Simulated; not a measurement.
# Simulated STM of Ag(110)-(2x1)-S added row, part 2 of 3

Aim: Tersoff-Hamann images and vacuum spectra of Ag(110)-(2x1)-S added row.

Plane-wave DFT, PBE, built-in PAW (the session's first sound run).

So far, work function, upper face (eV): step 2 (relaxation) 5.79.

**3. Images and spectra**

This step: plane-wave DFT, PBE, built-in PAW; Tersoff-Hamann images.

In the Tersoff-Hamann model the current follows the density of the states between the Fermi level and the bias, at the tip's place. That density is a faint tail, so the mesh is dense, empty bands are added and converged tightly, and narrow windows give the spectrum.

Input file input.yaml:

```yaml
crystal:
  lattice:
    - [4.09, 0.0, 0.0]
    - [0.0, 5.7841334701, 0.0]
    - [0.0, 0.0, 23.6841334701]
  atoms:
    - { symbol: Ag, position: [0.0, 0.0, 0.3588900565] }
    - { symbol: Ag, position: [0.0, 0.5, 0.3588900565] }
    - { symbol: Ag, position: [0.5, 0.25, 0.4199449974] }
    - { symbol: Ag, position: [0.5, 0.75, 0.4199449974] }
    - { symbol: Ag, position: [0.0, 0.0, 0.480908146] }
    - { symbol: Ag, position: [0.0, 0.5, 0.4850039248] }
    - { symbol: Ag, position: [0.5, 0.2544677211, 0.5462006189] }
    - { symbol: Ag, position: [0.5, 0.7455322789, 0.5462006189] }
    - { symbol: Ag, position: [0.0, 0.0, 0.6010118648] }
    - { symbol: S, position: [0.5, 0.0, 0.644729153] }
kpoints:
  mp_grid: { grid: [14, 10, 1] }
hamiltonian:
  xc: pbe
scf:
  occupations: { method: fermi_dirac, width: 0.05 }
  convergence: { dr2_threshold: 1.0e-09 }
  n_extra_bands: 22
efield:
  axis: 3
  dipole_correction: true
  ramp_position: 0.97
  ramp_width: 0.06
output:
  band_densities:
    - { e_range: [-0.05, 0] }
    - { e_range: [-0.4, 0] }
    - { e_range: [-1.2, 0] }
    - { e_range: [0, 0.05] }
    - { e_range: [0, 0.4] }
    - { e_range: [0, 1.2] }
    - { e_range: [-2.0, -1.8] }
    - { e_range: [-1.8, -1.6] }
    - { e_range: [-1.6, -1.4] }
    - { e_range: [-1.4, -1.2] }
    - { e_range: [-1.2, -1.0] }
    - { e_range: [-1.0, -0.8] }
    - { e_range: [-0.8, -0.6] }
    - { e_range: [-0.6, -0.4] }
    - { e_range: [-0.4, -0.2] }
    - { e_range: [-0.2, 0.0] }
    - { e_range: [0.0, 0.2] }
    - { e_range: [0.2, 0.4] }
    - { e_range: [0.4, 0.6] }
    - { e_range: [0.6, 0.8] }
    - { e_range: [0.8, 1.0] }
    - { e_range: [1.0, 1.2] }
    - { e_range: [1.2, 1.4] }
    - { e_range: [1.4, 1.6] }
    - { e_range: [1.6, 1.8] }
    - { e_range: [1.8, 2.0] }
  band_residual_tolerance: 0.0001
  dos: { projected: true, e_range: [-5, 4] }
  write_potential: true
  write_density: true
  volumetric_format: npy
```

Started as:

```bash
dft run input.yaml --threads 4 --pin off --max-ram 6144MiB --backend cpu --events-out ev --progress --plain --runs-dir out
```

Numbers of over 12 decimals in the logs are rounded to 6 here.

Output:

```text
[...]
Crystal: 10 atoms, lattice volume = 560.298 Å³
Basis set: ecut = 420 eV, 10945 PW (Γ)
Bands: 111, of which v1, the nominal top of the filled ones, is band 89 counted from 1 (88 counted from 0)
Symmetry: 4 space group operations
[...]
k-points: 48 of 140
[...]
SCF iter   1: F=—  HF=-69214.739805 eV  |F-HF|=—  |Δ(HF+E_count)|=         —  Δρ=2.37e-3  dr2=1.30e-1  ethr=1.77e-3  p=-0.223 e·Å  D=-7.20e-2 V/Å  ΔV_dip=1.71 eV  dr2_dipole=1.31e-2  V_vac-E_F(+/−)=5.76/4.06 eV  ⟨swp⟩=7.6  Hψ=22814  notcnv=0  defer=374
[...]
SCF iter  10: F=-69214.743033 eV  HF=-69214.743033 eV  |F-HF|=2.62e-10  |Δ(HF+E_count)|=   1.96e-9  Δρ=1.57e-7  dr2=1.61e-10  ethr=1.00e-12  p=-0.220 e·Å  D=-7.12e-2 V/Å  ΔV_dip=1.69 eV  dr2_dipole=1.89e-12  V_vac-E_F(+/−)=5.84/4.16 eV  ⟨swp⟩=21.6  Hψ=25305  notcnv=0
SCF 1 converged in 10 iterations: F = -69214.743033 eV  dr2 = 1.61e-10
[...]
SCF converged after 10 iterations
Free energy (F): -69214.743033 eV
[...]
Internal energy: -69214.714505 eV  (E = F + TS)
E sigma→0 (E₀):  -69214.728769 eV
Entropy (-TS):   -0.028528 eV (-2.853 meV/atom)
Fermi energy:    1.481681 eV
Dipole field:    D = -0.071201 V/Å  (p = -0.220466 e·Å, saw-weighted, corrected)
Work function:   Φ+ = 5.8430 eV   Φ− = 4.1567 eV
[...]
--- Band table (eV; the first three rows and the last of 48) ---
  k-point 0: bands = [... 85 lower, 0.2702, 1.3295, 1.4529, 1.5249, 2.0850, 2.9389, 3.0987, 4.3093, ... 18 higher]
  k-point 1: bands = [... 85 lower, 0.2246, 0.6333, 1.3510, 1.8632, 2.3077, 2.7698, 3.6490, 4.3778, ... 18 higher]
  k-point 2: bands = [... 85 lower, -0.1263, 0.3403, 1.4027, 1.4459, 2.3714, 3.7493, 3.8501, 4.5159, ... 18 higher]
  k-point 47: bands = [... 85 lower, 0.1664, 0.1926, 0.7564, 0.9577, 1.9417, 2.0448, 2.4538, 3.0548, ... 18 higher]
--- Band densities, each state counted as filled ---
  window                                       electrons  max residual (eV)  cut levels
  e_range: [-0.05, 0]                           0.128571             3.2e-6           0
  e_range: [-0.4, 0]                            1.457143             3.2e-6           0
  e_range: [-1.2, 0]                            4.885714             3.2e-6           0
  e_range: [0, 0.05]                            0.342857             3.3e-6           0
  e_range: [0, 0.4]                             1.171429             2.2e-5           0
  e_range: [0, 1.2]                             3.542857             4.6e-5           0
  e_range: [-2, -1.8]                           0.642857             2.3e-6           0
  e_range: [-1.8, -1.6]                         0.571429             2.6e-6           0
  e_range: [-1.6, -1.4]                         0.528571             2.4e-6           0
  e_range: [-1.4, -1.2]                         0.900000             2.6e-6           0
  e_range: [-1.2, -1]                           0.914286             2.6e-6           0
  e_range: [-1, -0.8]                           0.942857             2.8e-6           0
  e_range: [-0.8, -0.6]                         0.914286             2.6e-6           0
  e_range: [-0.6, -0.4]                         0.657143             2.3e-6           0
  e_range: [-0.4, -0.2]                         0.885714             2.6e-6           0
  e_range: [-0.2, 0]                            0.571429             3.2e-6           0
  e_range: [0, 0.2]                             0.685714             1.9e-5           0
  e_range: [0.2, 0.4]                           0.485714             2.2e-5           0
  e_range: [0.4, 0.6]                           0.485714             3.1e-5           0
  e_range: [0.6, 0.8]                           0.442857             4.4e-5           0
  e_range: [0.8, 1]                             0.885714             4.6e-5           0
  e_range: [1, 1.2]                             0.557143             4.6e-5           0
  e_range: [1.2, 1.4]                           0.757143             5.0e-5           0
  e_range: [1.4, 1.6]                           0.585714             4.1e-5           0
  e_range: [1.6, 1.8]                           0.514286             4.1e-5           0
  e_range: [1.8, 2]                             0.800000             3.1e-5           0
```

Wall time 1.7 min (4 threads of Arm Neoverse V2, shared host); peak memory 3.4 GiB.

Reading the cycles: dr2 is the Hartree energy of the density residual (eV), the measure of convergence; HF is the Harris–Foulkes estimate of the energy, which meets the free energy F at convergence.

This step gave:

| Quantity | Value |
| --- | --- |
| energy at zero smearing | -69214.7288 eV |
| work function, upper face | 5.843 eV |
| work function, lower face | 4.157 eV |
| dipole along the normal | -0.2205 e·Å |
| decay constant at -0.05 V | 1.358 Å⁻¹ |
| decay constant at -0.4 V | 1.380 Å⁻¹ |
| decay constant at -1.2 V | 1.450 Å⁻¹ |
| decay constant at +0.05 V | 1.419 Å⁻¹ |
| decay constant at +0.4 V | 1.389 Å⁻¹ |
| decay constant at +1.2 V | 1.225 Å⁻¹ |
| step between the vacuum levels | 1.686 eV |

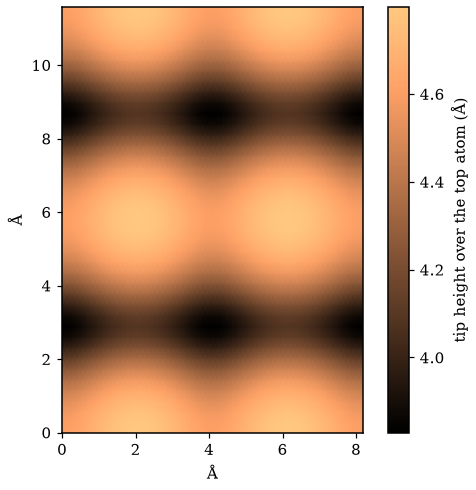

Tip height over the top atom over a1 and a2. Constant current at the density 9.340e-07 e/Å^3, sample bias +1.2 V. The cell is repeated, with its origin at the lower left corner.

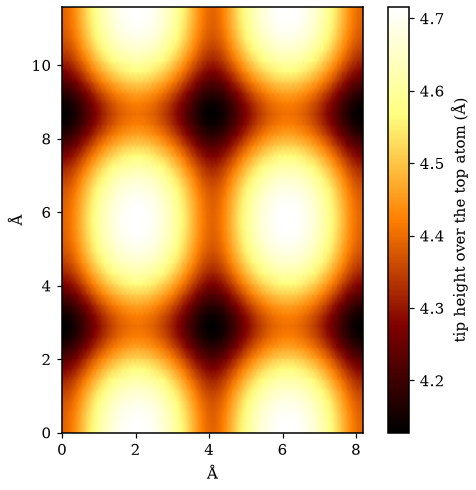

Tip height over the top atom over a1 and a2. Constant current at the density 4.770e-09 e/Å^3, sample bias -0.05 V. The cell is repeated, with its origin at the lower left corner.

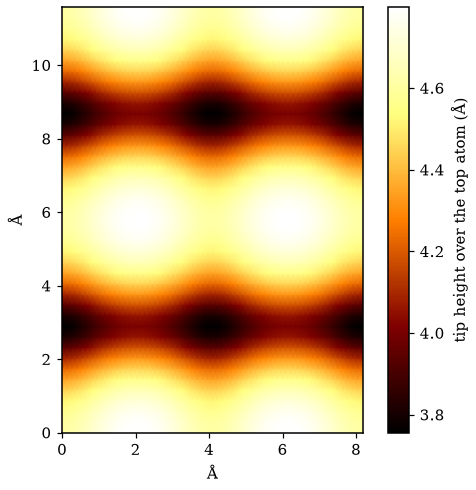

Tip height over the top atom over a1 and a2. Constant current at the density 2.045e-07 e/Å^3, sample bias -0.4 V. The cell is repeated, with its origin at the lower left corner.

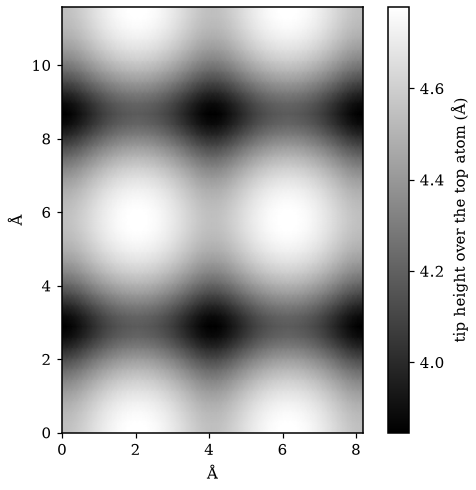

Tip height over the top atom over a1 and a2. Constant current at the density 4.198e-07 e/Å^3, sample bias -1.2 V. The cell is repeated, with its origin at the lower left corner.

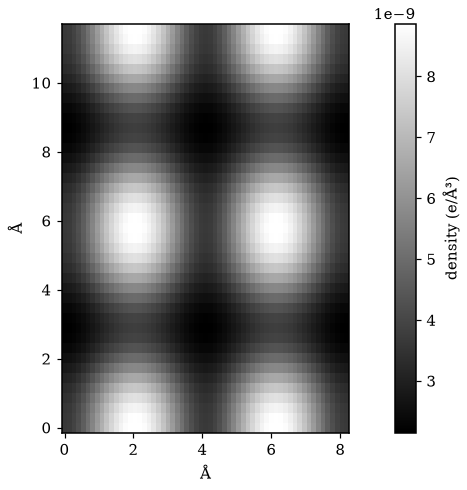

Density over a1 and a2. Constant height 4.5 Å over the top atom, sample bias -0.05 V. The cell is repeated, with its origin at the lower left corner.

Table of local density of states 4 A over the top atom by energy, zero at the Fermi level; values in e/(Å³ eV):

```tsv
energy (eV)	mean over the cell	over S (atom 10)	over Ag (atom 9)
-1.90	8.1e-7	2.5e-6	5.7e-7
-1.70	7.4e-7	2.3e-6	5.9e-7
-1.50	7.4e-7	1.8e-6	6.5e-7
-1.30	1.8e-6	5.2e-6	1.5e-6
-1.10	1.7e-6	4.4e-6	2.0e-6
-0.90	1.4e-6	4.3e-6	9.1e-7
-0.70	1.1e-6	2.6e-6	9.7e-7
-0.50	6.1e-7	1.0e-6	2.6e-7
-0.30	3.0e-6	8.1e-6	4.0e-6
-0.10	1.1e-6	3.0e-6	1.1e-6
-0.03	3.6e-7	7.8e-7	2.5e-7
0.03	2.0e-6	6.4e-6	1.3e-6
0.10	9.0e-7	2.5e-6	8.4e-7
0.30	5.6e-7	1.4e-6	4.7e-7
0.50	8.0e-7	1.8e-6	9.1e-7
0.70	1.8e-6	4.1e-6	2.0e-6
0.90	6.6e-6	1.6e-5	8.4e-6
1.10	5.2e-6	1.5e-5	6.6e-6
1.30	3.6e-6	8.7e-6	4.3e-6
1.50	1.5e-6	3.9e-6	1.5e-6
1.70	4.5e-6	1.2e-5	6.5e-6
1.90	6.0e-6	1.5e-5	8.5e-6
```

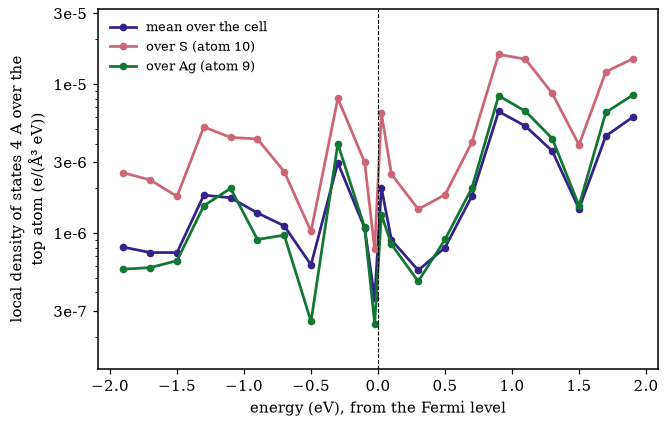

Local density of states 4 A over the top atom against energy.

States from 0 to 0.05 eV. Planar mean of the window's density against height over the top atom:

```tsv
height over the top atom (Å)	planar mean of the window's density (e/Å³)
1.50	1.3e-4
1.75	6.5e-5
2.00	3.2e-5
2.25	1.5e-5
2.50	7.5e-6
2.75	3.6e-6
3.00	1.8e-6
3.25	8.6e-7
3.50	4.2e-7
3.75	2.1e-7
4.00	1.0e-7
4.25	5.0e-8
4.50	2.5e-8
4.75	1.2e-8
5.00	6.1e-9
5.25	3.1e-9
5.50	1.5e-9
5.75	7.7e-10
6.00	3.9e-10
6.25	1.9e-10
6.50	9.4e-11
6.75	4.5e-11
```

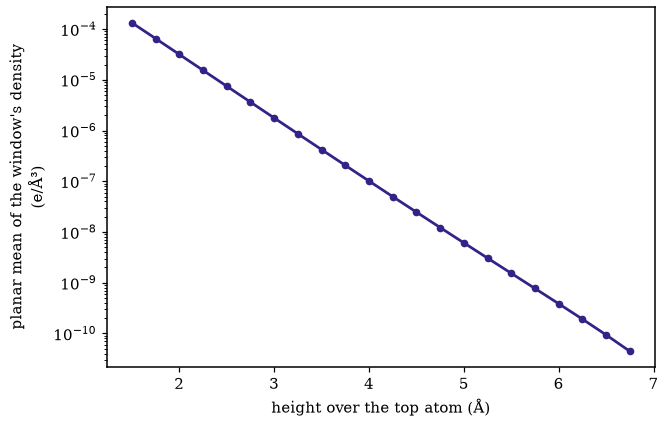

Planar mean of the window's density against height over the top atom.

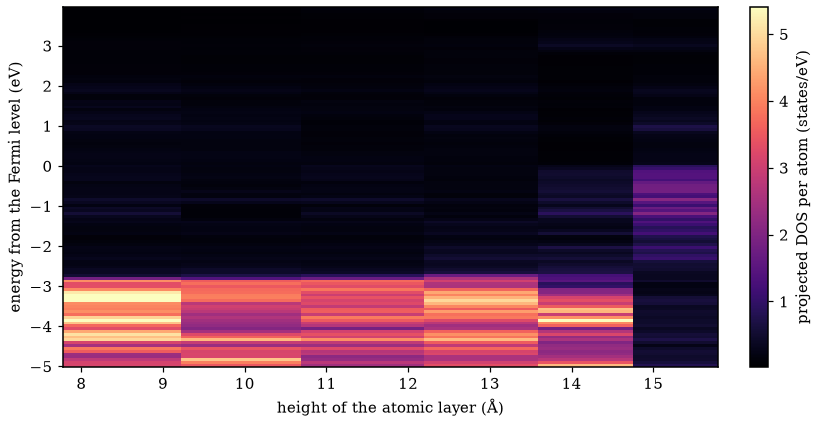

Projected DOS per atom over height of the atomic layer and energy from the Fermi level. Layers: Ag2 Ag2 Ag2 Ag2 Ag S from below.

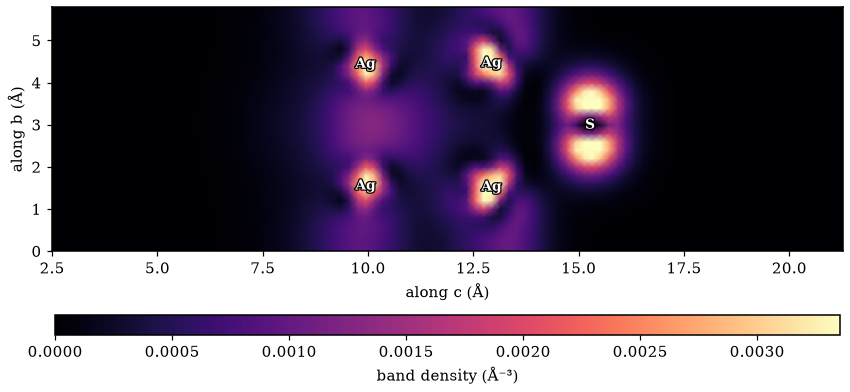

Band density in the cb plane at fractional x = 0.500, with atoms of Ag and S within 0.2 Å of it. The map starts off the cell's origin, so that atoms lie inside it. The far vacuum is left out of the map.

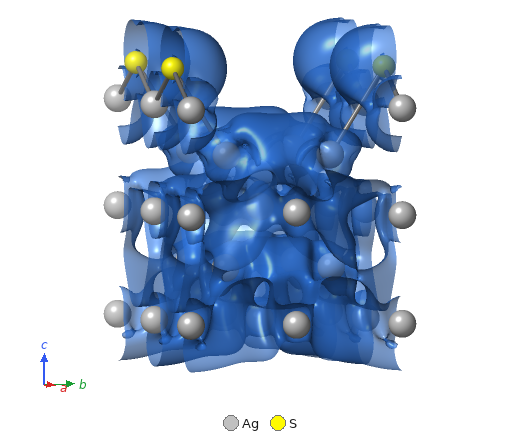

Surface of band density = 5.2e-4 Å⁻³, which holds about 70 % of the integral of its size. 2×1×1 cells are drawn.

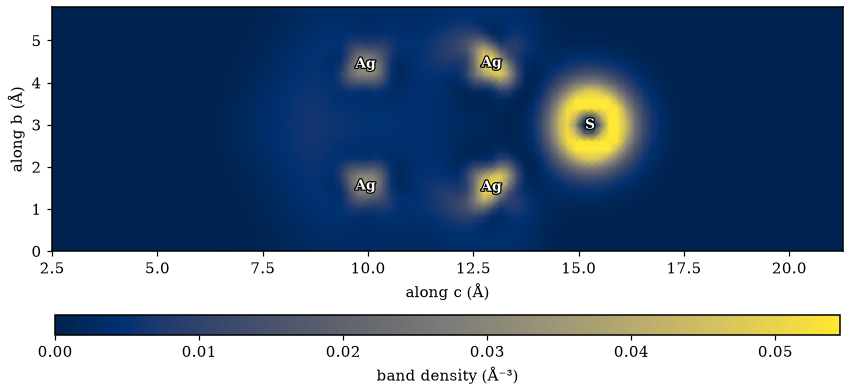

Band density in the cb plane at fractional x = 0.500, with atoms of Ag and S within 0.2 Å of it. The map starts off the cell's origin, so that atoms lie inside it. The far vacuum is left out of the map.

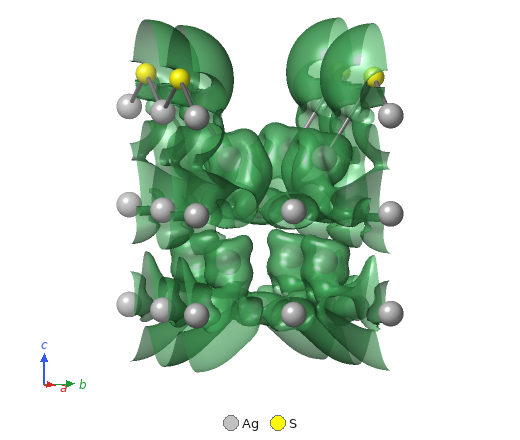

Surface of band density = 0.005 Å⁻³, which holds about 70 % of the integral of its size. 2×1×1 cells are drawn.

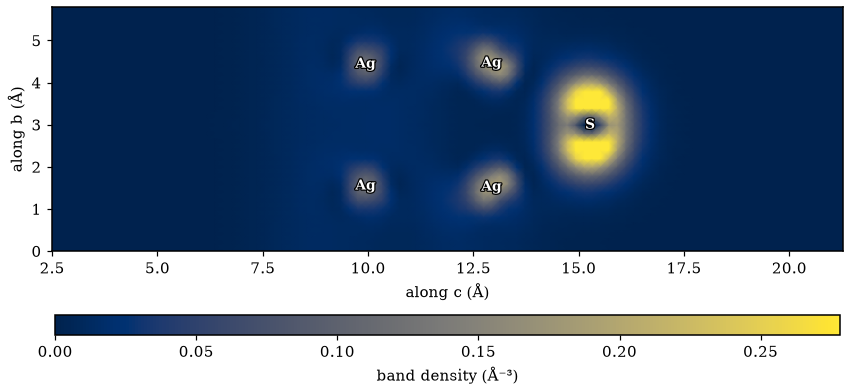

Band density in the cb plane at fractional x = 0.500, with atoms of Ag and S within 0.2 Å of it. The map starts off the cell's origin, so that atoms lie inside it. The far vacuum is left out of the map.

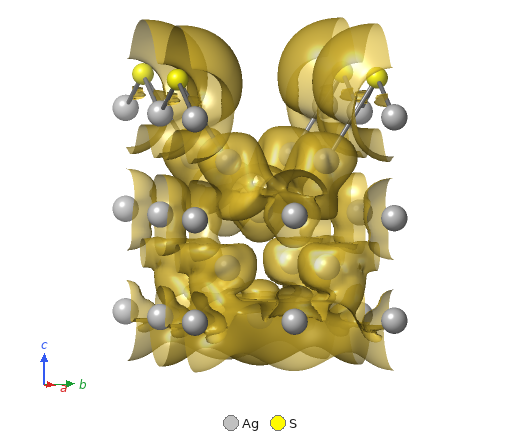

Surface of band density = 0.015 Å⁻³, which holds about 70 % of the integral of its size. 2×1×1 cells are drawn.

By hand: a state at energy E under a flat barrier decays with κ = 0.512 √(barrier in eV) Å⁻¹. For the window at +0.05 V the mean barrier is 5.84 − (+0.03) = 5.82 eV, so κ = 1.24 Å⁻¹ for states at the zone centre; the fit gives 1.42 Å⁻¹. It is larger, as for states with momentum along the surface, which decay faster.

Over the biases and setpoints the corrugation runs from 0.59 to 1.7 Å.

[end of part 2 of 3]

[Logs are printed without paths, hosts, clocks, repeated set-up lines and the standing remarks that a program may print on its own settings, such as how far it seeks lower states.]

[Hosts, paths, dates, database ids (printed as entryN), source tags and the programs' standing remarks are cut or masked in the printed files.]
